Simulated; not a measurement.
**Run report: CH2BSSi, molecular dynamics (part 1 of 4)**

CH2BSSi, multiplicity 2, SMILES [SiH]=CB=S, computed with UHF/STO-3G.

One setting was made poor on purpose. It belongs to a series of runs on one base structure; here: dynamics from the start. Figures and captions count atoms from 1; the log counts them from 0 in places.

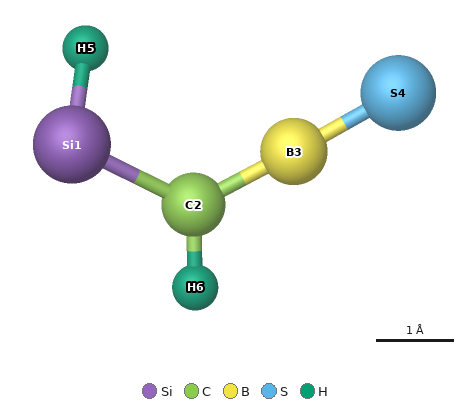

*The structure as given in the input (ball-and-stick view, seen at a tilt; atoms are numbered from 1 in the order of the input).*

### The input
```yaml
crystal:
  periodic: [false, false, false]
  atoms:
    - { symbol: Si, position_ang: [0.088138, 1.80714, -0.254509] }
    - { symbol: C, position_ang: [0.269305, 0.1738, 0.589176] }
    - { symbol: B, position_ang: [0.119321, -1.131491, -0.093314] }
    - { symbol: S, position_ang: [-0.061487, -2.489626, -0.837822] }
    - { symbol: H, position_ang: [-1.129742, 1.486824, -0.982751] }
    - { symbol: H, position_ang: [0.714476, 0.153343, 1.579229] }
magnetization:
  spin_polarized: true
  initial_magnetization: 1
basis:
  gaussian: { orbitals: STO-3G }
hamiltonian:
  xc: hf
md:
  timestep: 2.0
  n_steps: 120
  ensemble: nve
  temperature: 100.0
  initial_velocities: maxwell_boltzmann
  seed: 988686
```

Run on 1 thread of an x86-64 CPU, shared host.

Command:
```bash
dft run input.yaml --threads 1 --pin off --max-ram 2048MiB --backend cpu --events-out ev --progress --plain --runs-dir out
```

### Log
```
Engine: dft, x86_64-unknown-linux-gnu
Functional definition: HF
  exchange = exact_x
  correlation = 0
396 factors; integrals over basis functions are off by at most 2.1e-5 eV
mean field evaluation 1: about -20177.9266 eV, gradient 1.6e1 eV
mean field evaluation 2: about -20177.9597 eV, gradient 1.6e1 eV
mean field evaluation 4: about -20180.8098 eV, gradient 3.4e0 eV
mean field evaluation 8: about -20181.3036 eV, gradient 4.4e-1 eV
mean field evaluation 16: about -20179.5978 eV, gradient 4.9e0 eV
mean field -20181.32387075 eV, -741.6499728573 hartree, gradient 7.8e-5 eV, S^2 1.090908; 1 other end points of the search recorded, 0 dependent functions left out
the calculation of the forces begins
reference -20181.32387075 eV, -741.6499728573 hartree; 22, 21 occupied and 8, 9 virtual orbitals, 396 factors
md step     0: t =     0.00 fs  T =   100.0 K  F+E_penalty+E_count = -20181.32387075 eV  E_kin = 0.051704 eV  conserved = -20181.27216675 eV  (101 SCF iters)
these checks for a lower state are left out or cut short: starts, cluster_reference, orbital_swaps, neighbouring_geometries, increment
396 factors; integrals over basis functions are off by at most 2.1e-5 eV
mean field evaluation 32: about -20180.4797 eV, gradient 7.0e-2 eV
mean field -20181.30591390 eV, -741.6493129552 hartree, gradient 1.6e-5 eV, S^2 1.097877; 1 other end points of the search recorded, 0 dependent functions left out
the calculation of the forces begins
reference -20181.30591390 eV, -741.6493129552 hartree; 22, 21 occupied and 8, 9 virtual orbitals, 396 factors
md step     1: t =     2.00 fs  T =    77.8 K  F+E_penalty+E_count = -20181.30591390 eV  E_kin = 0.040208 eV  conserved = -20181.26570583 eV  (75 SCF iters)
[... from here on the SCF iterations and repeated set-up lines of each step are left out, up to the last step ...]
md step     2: t =     4.00 fs  T =    76.7 K  F+E_penalty+E_count = -20181.31076857 eV  E_kin = 0.039633 eV  conserved = -20181.27113578 eV  (75 SCF iters)
md step     3: t =     6.00 fs  T =    47.3 K  F+E_penalty+E_count = -20181.28930379 eV  E_kin = 0.024465 eV  conserved = -20181.26483863 eV  (72 SCF iters)
md step     4: t =     8.00 fs  T =    48.8 K  F+E_penalty+E_count = -20181.29645499 eV  E_kin = 0.025228 eV  conserved = -20181.27122709 eV  (74 SCF iters)
md step     5: t =    10.00 fs  T =    34.2 K  F+E_penalty+E_count = -20181.28367327 eV  E_kin = 0.017691 eV  conserved = -20181.26598204 eV  (73 SCF iters)
md step     6: t =    12.00 fs  T =    47.2 K  F+E_penalty+E_count = -20181.29437909 eV  E_kin = 0.024388 eV  conserved = -20181.26999100 eV  (76 SCF iters)
md step     7: t =    14.00 fs  T =    43.5 K  F+E_penalty+E_count = -20181.28938235 eV  E_kin = 0.022489 eV  conserved = -20181.26689340 eV  (77 SCF iters)
md step     8: t =    16.00 fs  T =    53.2 K  F+E_penalty+E_count = -20181.29801411 eV  E_kin = 0.027495 eV  conserved = -20181.27051899 eV  (76 SCF iters)
md step     9: t =    18.00 fs  T =    47.5 K  F+E_penalty+E_count = -20181.29226440 eV  E_kin = 0.024558 eV  conserved = -20181.26770654 eV  (76 SCF iters)
md step    10: t =    20.00 fs  T =    45.3 K  F+E_penalty+E_count = -20181.29208083 eV  E_kin = 0.023435 eV  conserved = -20181.26864581 eV  (77 SCF iters)
md step    11: t =    22.00 fs  T =    39.4 K  F+E_penalty+E_count = -20181.28924821 eV  E_kin = 0.020370 eV  conserved = -20181.26887776 eV  (76 SCF iters)
md step    12: t =    24.00 fs  T =    36.3 K  F+E_penalty+E_count = -20181.28705730 eV  E_kin = 0.018763 eV  conserved = -20181.26829399 eV  (76 SCF iters)
md step    13: t =    26.00 fs  T =    41.4 K  F+E_penalty+E_count = -20181.29020571 eV  E_kin = 0.021382 eV  conserved = -20181.26882328 eV  (74 SCF iters)
md step    14: t =    28.00 fs  T =    45.4 K  F+E_penalty+E_count = -20181.29058349 eV  E_kin = 0.023481 eV  conserved = -20181.26710276 eV  (73 SCF iters)
md step    15: t =    30.00 fs  T =    63.6 K  F+E_penalty+E_count = -20181.30394050 eV  E_kin = 0.032866 eV  conserved = -20181.27107436 eV  (73 SCF iters)
md step    16: t =    32.00 fs  T =    57.8 K  F+E_penalty+E_count = -20181.29652574 eV  E_kin = 0.029909 eV  conserved = -20181.26661674 eV  (74 SCF iters)
md step    17: t =    34.00 fs  T =    58.9 K  F+E_penalty+E_count = -20181.30097748 eV  E_kin = 0.030440 eV  conserved = -20181.27053717 eV  (74 SCF iters)
md step    18: t =    36.00 fs  T =    33.5 K  F+E_penalty+E_count = -20181.28322767 eV  E_kin = 0.017325 eV  conserved = -20181.26590258 eV  (73 SCF iters)
md step    19: t =    38.00 fs  T =    33.3 K  F+E_penalty+E_count = -20181.28861529 eV  E_kin = 0.017230 eV  conserved = -20181.27138513 eV  (74 SCF iters)
md step    20: t =    40.00 fs  T =    15.0 K  F+E_penalty+E_count = -20181.27209987 eV  E_kin = 0.007768 eV  conserved = -20181.26433178 eV  (73 SCF iters)
md step    21: t =    42.00 fs  T =    34.4 K  F+E_penalty+E_count = -20181.28885053 eV  E_kin = 0.017768 eV  conserved = -20181.27108237 eV  (74 SCF iters)
md step    22: t =    44.00 fs  T =    31.1 K  F+E_penalty+E_count = -20181.28134208 eV  E_kin = 0.016079 eV  conserved = -20181.26526333 eV  (75 SCF iters)
md step    23: t =    46.00 fs  T =    58.8 K  F+E_penalty+E_count = -20181.30221933 eV  E_kin = 0.030426 eV  conserved = -20181.27179300 eV  (73 SCF iters)
md step    24: t =    48.00 fs  T =    52.4 K  F+E_penalty+E_count = -20181.29161614 eV  E_kin = 0.027099 eV  conserved = -20181.26451724 eV  (75 SCF iters)
md step    25: t =    50.00 fs  T =    68.0 K  F+E_penalty+E_count = -20181.30708569 eV  E_kin = 0.035137 eV  conserved = -20181.27194857 eV  (73 SCF iters)
md step    26: t =    52.00 fs  T =    47.2 K  F+E_penalty+E_count = -20181.29000093 eV  E_kin = 0.024404 eV  conserved = -20181.26559686 eV  (131 SCF iters)
md step    27: t =    54.00 fs  T =    52.8 K  F+E_penalty+E_count = -20181.29819014 eV  E_kin = 0.027282 eV  conserved = -20181.27090820 eV  (75 SCF iters)
md step    28: t =    56.00 fs  T =    33.8 K  F+E_penalty+E_count = -20181.28249275 eV  E_kin = 0.017486 eV  conserved = -20181.26500708 eV  (72 SCF iters)
md step    29: t =    58.00 fs  T =    45.0 K  F+E_penalty+E_count = -20181.29434358 eV  E_kin = 0.023290 eV  conserved = -20181.27105359 eV  (73 SCF iters)
md step    30: t =    60.00 fs  T =    41.8 K  F+E_penalty+E_count = -20181.28791442 eV  E_kin = 0.021621 eV  conserved = -20181.26629299 eV  (75 SCF iters)
md step    31: t =    62.00 fs  T =    62.1 K  F+E_penalty+E_count = -20181.30192438 eV  E_kin = 0.032098 eV  conserved = -20181.26982647 eV  (75 SCF iters)
md step    32: t =    64.00 fs  T =    64.2 K  F+E_penalty+E_count = -20181.30078914 eV  E_kin = 0.033181 eV  conserved = -20181.26760766 eV  (75 SCF iters)
md step    33: t =    66.00 fs  T =    69.3 K  F+E_penalty+E_count = -20181.30606507 eV  E_kin = 0.035853 eV  conserved = -20181.27021175 eV  (74 SCF iters)
md step    34: t =    68.00 fs  T =    58.9 K  F+E_penalty+E_count = -20181.29832350 eV  E_kin = 0.030461 eV  conserved = -20181.26786269 eV  (72 SCF iters)
md step    35: t =    70.00 fs  T =    51.7 K  F+E_penalty+E_count = -20181.29474071 eV  E_kin = 0.026716 eV  conserved = -20181.26802483 eV  (74 SCF iters)
md step    36: t =    72.00 fs  T =    49.7 K  F+E_penalty+E_count = -20181.29492997 eV  E_kin = 0.025719 eV  conserved = -20181.26921063 eV  (73 SCF iters)
md step    37: t =    74.00 fs  T =    51.6 K  F+E_penalty+E_count = -20181.29433240 eV  E_kin = 0.026668 eV  conserved = -20181.26766405 eV  (74 SCF iters)
md step    38: t =    76.00 fs  T =    66.8 K  F+E_penalty+E_count = -20181.30388666 eV  E_kin = 0.034544 eV  conserved = -20181.26934269 eV  (74 SCF iters)
md step    39: t =    78.00 fs  T =    70.4 K  F+E_penalty+E_count = -20181.30330683 eV  E_kin = 0.036374 eV  conserved = -20181.26693236 eV  (74 SCF iters)
md step    40: t =    80.00 fs  T =    83.8 K  F+E_penalty+E_count = -20181.31464002 eV  E_kin = 0.043326 eV  conserved = -20181.27131404 eV  (74 SCF iters)
md step    41: t =    82.00 fs  T =    70.5 K  F+E_penalty+E_count = -20181.30257167 eV  E_kin = 0.036466 eV  conserved = -20181.26610529 eV  (75 SCF iters)
md step    42: t =    84.00 fs  T =    69.5 K  F+E_penalty+E_count = -20181.30663754 eV  E_kin = 0.035913 eV  conserved = -20181.27072470 eV  (74 SCF iters)
md step    43: t =    86.00 fs  T =    40.4 K  F+E_penalty+E_count = -20181.28650301 eV  E_kin = 0.020865 eV  conserved = -20181.26563752 eV  (72 SCF iters)
md step    44: t =    88.00 fs  T =    38.7 K  F+E_penalty+E_count = -20181.29149663 eV  E_kin = 0.020026 eV  conserved = -20181.27147097 eV  (72 SCF iters)
md step    45: t =    90.00 fs  T =    16.5 K  F+E_penalty+E_count = -20181.27258519 eV  E_kin = 0.008548 eV  conserved = -20181.26403729 eV  (74 SCF iters)
md step    46: t =    92.00 fs  T =    34.4 K  F+E_penalty+E_count = -20181.28897239 eV  E_kin = 0.017791 eV  conserved = -20181.27118147 eV  (74 SCF iters)
md step    47: t =    94.00 fs  T =    29.8 K  F+E_penalty+E_count = -20181.28067423 eV  E_kin = 0.015391 eV  conserved = -20181.26528321 eV  (74 SCF iters)
md step    48: t =    96.00 fs  T =    54.4 K  F+E_penalty+E_count = -20181.29988637 eV  E_kin = 0.028107 eV  conserved = -20181.27177977 eV  (74 SCF iters)
md step    49: t =    98.00 fs  T =    41.8 K  F+E_penalty+E_count = -20181.28616949 eV  E_kin = 0.021588 eV  conserved = -20181.26458191 eV  (73 SCF iters)
md step    50: t =   100.00 fs  T =    50.9 K  F+E_penalty+E_count = -20181.29816380 eV  E_kin = 0.026319 eV  conserved = -20181.27184507 eV  (74 SCF iters)
md step    51: t =   102.00 fs  T =    28.2 K  F+E_penalty+E_count = -20181.27995370 eV  E_kin = 0.014571 eV  conserved = -20181.26538229 eV  (75 SCF iters)
md step    52: t =   104.00 fs  T =    37.2 K  F+E_penalty+E_count = -20181.28967695 eV  E_kin = 0.019219 eV  conserved = -20181.27045796 eV  (74 SCF iters)
md step    53: t =   106.00 fs  T =    28.9 K  F+E_penalty+E_count = -20181.28030372 eV  E_kin = 0.014964 eV  conserved = -20181.26533994 eV  (75 SCF iters)
md step    54: t =   108.00 fs  T =    48.3 K  F+E_penalty+E_count = -20181.29607944 eV  E_kin = 0.024954 eV  conserved = -20181.27112563 eV  (74 SCF iters)
md step    55: t =   110.00 fs  T =    48.4 K  F+E_penalty+E_count = -20181.29177560 eV  E_kin = 0.025046 eV  conserved = -20181.26672982 eV  (74 SCF iters)
md step    56: t =   112.00 fs  T =    62.0 K  F+E_penalty+E_count = -20181.30174561 eV  E_kin = 0.032060 eV  conserved = -20181.26968557 eV  (74 SCF iters)
md step    57: t =   114.00 fs  T =    56.1 K  F+E_penalty+E_count = -20181.29690952 eV  E_kin = 0.028986 eV  conserved = -20181.26792348 eV  (75 SCF iters)
md step    58: t =   116.00 fs  T =    52.4 K  F+E_penalty+E_count = -20181.29675130 eV  E_kin = 0.027067 eV  conserved = -20181.26968419 eV  (75 SCF iters)
md step    59: t =   118.00 fs  T =    39.9 K  F+E_penalty+E_count = -20181.28877781 eV  E_kin = 0.020641 eV  conserved = -20181.26813711 eV  (74 SCF iters)
md step    60: t =   120.00 fs  T =    29.4 K  F+E_penalty+E_count = -20181.28275143 eV  E_kin = 0.015217 eV  conserved = -20181.26753468 eV  (74 SCF iters)
md step    61: t =   122.00 fs  T =    31.6 K  F+E_penalty+E_count = -20181.28594931 eV  E_kin = 0.016364 eV  conserved = -20181.26958509 eV  (75 SCF iters)
md step    62: t =   124.00 fs  T =    35.7 K  F+E_penalty+E_count = -20181.28545985 eV  E_kin = 0.018475 eV  conserved = -20181.26698531 eV  (183 SCF iters)
md step    63: t =   126.00 fs  T =    57.6 K  F+E_penalty+E_count = -20181.29958476 eV  E_kin = 0.029770 eV  conserved = -20181.26981427 eV  (73 SCF iters)
md step    64: t =   128.00 fs  T =    63.0 K  F+E_penalty+E_count = -20181.29918754 eV  E_kin = 0.032573 eV  conserved = -20181.26661417 eV  (74 SCF iters)
md step    65: t =   130.00 fs  T =    81.7 K  F+E_penalty+E_count = -20181.31401770 eV  E_kin = 0.042258 eV  conserved = -20181.27175971 eV  (75 SCF iters)
md step    66: t =   132.00 fs  T =    66.1 K  F+E_penalty+E_count = -20181.29949409 eV  E_kin = 0.034179 eV  conserved = -20181.26531547 eV  (74 SCF iters)
md step    67: t =   134.00 fs  T =    67.5 K  F+E_penalty+E_count = -20181.30583614 eV  E_kin = 0.034882 eV  conserved = -20181.27095429 eV  (71 SCF iters)
md step    68: t =   136.00 fs  T =    43.6 K  F+E_penalty+E_count = -20181.28772763 eV  E_kin = 0.022552 eV  conserved = -20181.26517586 eV  (74 SCF iters)
md step    69: t =   138.00 fs  T =    56.3 K  F+E_penalty+E_count = -20181.30062577 eV  E_kin = 0.029131 eV  conserved = -20181.27149454 eV  (75 SCF iters)
md step    70: t =   140.00 fs  T =    45.0 K  F+E_penalty+E_count = -20181.28742897 eV  E_kin = 0.023283 eV  conserved = -20181.26414618 eV  (74 SCF iters)
md step    71: t =   142.00 fs  T =    66.0 K  F+E_penalty+E_count = -20181.30581288 eV  E_kin = 0.034123 eV  conserved = -20181.27168958 eV  (76 SCF iters)
md step    72: t =   144.00 fs  T =    56.6 K  F+E_penalty+E_count = -20181.29471337 eV  E_kin = 0.029275 eV  conserved = -20181.26543796 eV  (74 SCF iters)
md step    73: t =   146.00 fs  T =    73.5 K  F+E_penalty+E_count = -20181.30943947 eV  E_kin = 0.038026 eV  conserved = -20181.27141367 eV  (74 SCF iters)
md step    74: t =   148.00 fs  T =    56.3 K  F+E_penalty+E_count = -20181.29409598 eV  E_kin = 0.029102 eV  conserved = -20181.26499442 eV  (76 SCF iters)
md step    75: t =   150.00 fs  T =    61.0 K  F+E_penalty+E_count = -20181.30315559 eV  E_kin = 0.031549 eV  conserved = -20181.27160634 eV  (76 SCF iters)
md step    76: t =   152.00 fs  T =    40.1 K  F+E_penalty+E_count = -20181.28663170 eV  E_kin = 0.020734 eV  conserved = -20181.26589764 eV  (75 SCF iters)
md step    77: t =   154.00 fs  T =    47.1 K  F+E_penalty+E_count = -20181.29421238 eV  E_kin = 0.024377 eV  conserved = -20181.26983489 eV  (74 SCF iters)
md step    78: t =   156.00 fs  T =    44.1 K  F+E_penalty+E_count = -20181.28916414 eV  E_kin = 0.022799 eV  conserved = -20181.26636557 eV  (73 SCF iters)
md step    79: t =   158.00 fs  T =    63.1 K  F+E_penalty+E_count = -20181.30324873 eV  E_kin = 0.032615 eV  conserved = -20181.27063396 eV  (71 SCF iters)
md step    80: t =   160.00 fs  T =    66.2 K  F+E_penalty+E_count = -20181.30188516 eV  E_kin = 0.034204 eV  conserved = -20181.26768080 eV  (70 SCF iters)
md step    81: t =   162.00 fs  T =    69.7 K  F+E_penalty+E_count = -20181.30518257 eV  E_kin = 0.036014 eV  conserved = -20181.26916845 eV  (75 SCF iters)
md step    82: t =   164.00 fs  T =    56.7 K  F+E_penalty+E_count = -20181.29828981 eV  E_kin = 0.029294 eV  conserved = -20181.26899548 eV  (73 SCF iters)
md step    83: t =   166.00 fs  T =    38.5 K  F+E_penalty+E_count = -20181.28850530 eV  E_kin = 0.019918 eV  conserved = -20181.26858749 eV  (74 SCF iters)
md step    84: t =   168.00 fs  T =    25.1 K  F+E_penalty+E_count = -20181.28146529 eV  E_kin = 0.012979 eV  conserved = -20181.26848635 eV  (75 SCF iters)
md step    85: t =   170.00 fs  T =    15.0 K  F+E_penalty+E_count = -20181.27476259 eV  E_kin = 0.007762 eV  conserved = -20181.26700013 eV  (79 SCF iters)
md step    86: t =   172.00 fs  T =    24.2 K  F+E_penalty+E_count = -20181.28283175 eV  E_kin = 0.012503 eV  conserved = -20181.27032848 eV  (75 SCF iters)
md step    87: t =   174.00 fs  T =    26.7 K  F+E_penalty+E_count = -20181.28033754 eV  E_kin = 0.013811 eV  conserved = -20181.26652682 eV  (76 SCF iters)
md step    88: t =   176.00 fs  T =    47.1 K  F+E_penalty+E_count = -20181.29466165 eV  E_kin = 0.024369 eV  conserved = -20181.27029248 eV  (76 SCF iters)
md step    89: t =   178.00 fs  T =    44.5 K  F+E_penalty+E_count = -20181.28922857 eV  E_kin = 0.023006 eV  conserved = -20181.26622210 eV  (75 SCF iters)
md step    90: t =   180.00 fs  T =    59.7 K  F+E_penalty+E_count = -20181.30264369 eV  E_kin = 0.030873 eV  conserved = -20181.27177110 eV  (76 SCF iters)
md step    91: t =   182.00 fs  T =    43.7 K  F+E_penalty+E_count = -20181.28759111 eV  E_kin = 0.022602 eV  conserved = -20181.26498890 eV  (76 SCF iters)
md step    92: t =   184.00 fs  T =    50.2 K  F+E_penalty+E_count = -20181.29708314 eV  E_kin = 0.025936 eV  conserved = -20181.27114719 eV  (71 SCF iters)
md step    93: t =   186.00 fs  T =    30.6 K  F+E_penalty+E_count = -20181.28092015 eV  E_kin = 0.015806 eV  conserved = -20181.26511367 eV  (76 SCF iters)
md step    94: t =   188.00 fs  T =    48.5 K  F+E_penalty+E_count = -20181.29649289 eV  E_kin = 0.025064 eV  conserved = -20181.27142856 eV  (76 SCF iters)
md step    95: t =   190.00 fs  T =    42.2 K  F+E_penalty+E_count = -20181.28611927 eV  E_kin = 0.021838 eV  conserved = -20181.26428086 eV  (73 SCF iters)
md step    96: t =   192.00 fs  T =    66.1 K  F+E_penalty+E_count = -20181.30609043 eV  E_kin = 0.034169 eV  conserved = -20181.27192149 eV  (74 SCF iters)
md step    97: t =   194.00 fs  T =    54.7 K  F+E_penalty+E_count = -20181.29409328 eV  E_kin = 0.028261 eV  conserved = -20181.26583253 eV  (75 SCF iters)
md step    98: t =   196.00 fs  T =    62.6 K  F+E_penalty+E_count = -20181.30348975 eV  E_kin = 0.032379 eV  conserved = -20181.27111074 eV  (73 SCF iters)
md step    99: t =   198.00 fs  T =    38.7 K  F+E_penalty+E_count = -20181.28523498 eV  E_kin = 0.019996 eV  conserved = -20181.26523884 eV  (73 SCF iters)
md step   100: t =   200.00 fs  T =    41.2 K  F+E_penalty+E_count = -20181.29229122 eV  E_kin = 0.021286 eV  conserved = -20181.27100551 eV  (74 SCF iters)
md step   101: t =   202.00 fs  T =    30.9 K  F+E_penalty+E_count = -20181.28209232 eV  E_kin = 0.015973 eV  conserved = -20181.26611944 eV  (74 SCF iters)
md step   102: t =   204.00 fs  T =    49.0 K  F+E_penalty+E_count = -20181.29487568 eV  E_kin = 0.025356 eV  conserved = -20181.26951965 eV  (74 SCF iters)
md step   103: t =   206.00 fs  T =    57.6 K  F+E_penalty+E_count = -20181.29714600 eV  E_kin = 0.029768 eV  conserved = -20181.26737775 eV  (72 SCF iters)
md step   104: t =   208.00 fs  T =    75.3 K  F+E_penalty+E_count = -20181.30911933 eV  E_kin = 0.038946 eV  conserved = -20181.27017336 eV  (74 SCF iters)
md step   105: t =   210.00 fs  T =    77.6 K  F+E_penalty+E_count = -20181.30832381 eV  E_kin = 0.040136 eV  conserved = -20181.26818790 eV  (74 SCF iters)
md step   106: t =   212.00 fs  T =    76.6 K  F+E_penalty+E_count = -20181.30802106 eV  E_kin = 0.039602 eV  conserved = -20181.26841858 eV  (73 SCF iters)
md step   107: t =   214.00 fs  T =    71.0 K  F+E_penalty+E_count = -20181.30644437 eV  E_kin = 0.036689 eV  conserved = -20181.26975531 eV  (73 SCF iters)
md step   108: t =   216.00 fs  T =    54.9 K  F+E_penalty+E_count = -20181.29607429 eV  E_kin = 0.028397 eV  conserved = -20181.26767746 eV  (74 SCF iters)
md step   109: t =   218.00 fs  T =    48.4 K  F+E_penalty+E_count = -20181.29422911 eV  E_kin = 0.025015 eV  conserved = -20181.26921416 eV  (72 SCF iters)
md step   110: t =   220.00 fs  T =    37.8 K  F+E_penalty+E_count = -20181.28588533 eV  E_kin = 0.019542 eV  conserved = -20181.26634289 eV  (74 SCF iters)
md step   111: t =   222.00 fs  T =    53.5 K  F+E_penalty+E_count = -20181.29884148 eV  E_kin = 0.027670 eV  conserved = -20181.27117127 eV  (74 SCF iters)
md step   112: t =   224.00 fs  T =    50.8 K  F+E_penalty+E_count = -20181.29190912 eV  E_kin = 0.026272 eV  conserved = -20181.26563722 eV  (112 SCF iters)
md step   113: t =   226.00 fs  T =    67.4 K  F+E_penalty+E_count = -20181.30604284 eV  E_kin = 0.034873 eV  conserved = -20181.27117005 eV  (76 SCF iters)
md step   114: t =   228.00 fs  T =    50.1 K  F+E_penalty+E_count = -20181.29176109 eV  E_kin = 0.025920 eV  conserved = -20181.26584156 eV  (74 SCF iters)
md step   115: t =   230.00 fs  T =    53.5 K  F+E_penalty+E_count = -20181.29936629 eV  E_kin = 0.027639 eV  conserved = -20181.27172744 eV  (77 SCF iters)
md step   116: t =   232.00 fs  T =    27.7 K  F+E_penalty+E_count = -20181.27846296 eV  E_kin = 0.014311 eV  conserved = -20181.26415165 eV  (76 SCF iters)
md step   117: t =   234.00 fs  T =    37.6 K  F+E_penalty+E_count = -20181.29082537 eV  E_kin = 0.019437 eV  conserved = -20181.27138861 eV  (75 SCF iters)
md step   118: t =   236.00 fs  T =    25.0 K  F+E_penalty+E_count = -20181.27804939 eV  E_kin = 0.012901 eV  conserved = -20181.26514876 eV  (73 SCF iters)
```

Time and hardware: the run behind this (6 atoms in its input) took 5.1 min of wall time on one thread (processor not recorded). The program was a development build.
